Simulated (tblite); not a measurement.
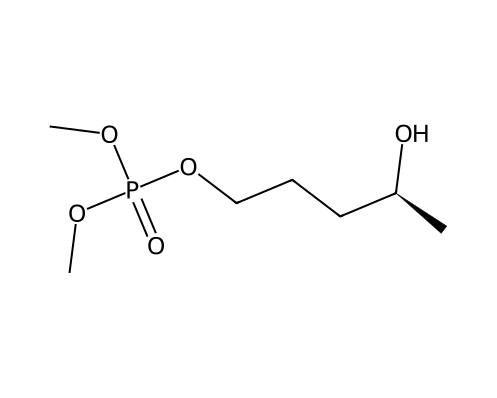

The picture comes from a calculation with tblite.

2D structure.

Question: Write the SMILES.

Answer: COP(=O)(OC)OCCC[C@H](C)O

Question: Give the formula, hydrogens included.

Answer: C7H17O5P.

Question: An optimisation with GFN2-xTB gave a structure of which point group?

Answer: C1.

The GFN2-xTB harmonic vibrations run behind this (30 atoms in its input) needed 4.5 s (wall time) on one thread of Intel Xeon Platinum 8259CL, with a peak memory of 0.19 GiB. The host was shared with other jobs, which can slow a run.
